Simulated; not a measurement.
# Resistance against thickness: Cu(111) / Ni(111) / Cu(111)

Runs of a Cu(111) / Ni(111) / Cu(111), by PBE; each point is a run of its own. All parts share one lattice in the plane, so those that would have another are stretched or squeezed there. The atoms stand where they were built, without relaxation.

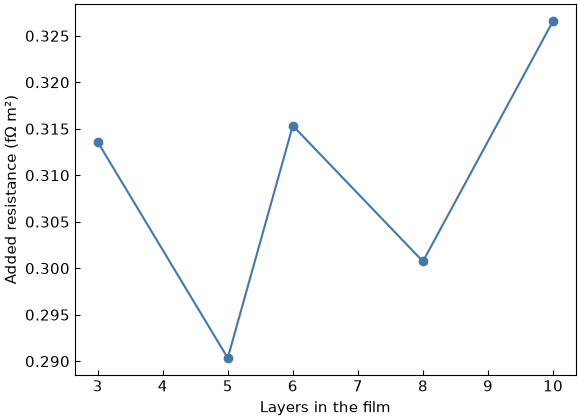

The resistance hardly depends on the thickness: it stays between 0.29 and 0.33 fΩ m². So it comes from the two interfaces rather than from the film itself. This is what the junction has beyond the resistance of the perfect lead, a small difference of large numbers. Magnetic moments change along the way: without their signs they add up to between 1.8 and 6.8 μB a cell. Part of the change may come from them.

| Layers in the film | Added resistance (fΩ m²) |
| --- | --- |
| 3 | 0.314 |
| 5 | 0.290 |
| 6 | 0.315 |
| 8 | 0.301 |
| 10 | 0.327 |

Values given without a source come from calculations.

Wall times in the study that this comes from, which may hold more runs than are used here (SCF and transmission, PBE, spin-polarised, k-mesh 17×17×1, cutoff 420 eV), all on 4 threads of Arm Neoverse V2, shared host:

| formula | atoms | wall time |
| --- | --- | --- |
| Cu3Ni | 12 | 2.8 min |
| Cu2Ni | 15 | 2.5 min |
| Cu3Ni2 | 15 | 2.4 min |
| Cu5Ni4 | 18 | 3.6 min |
| Cu4Ni5 | 18 | 3.9 min |
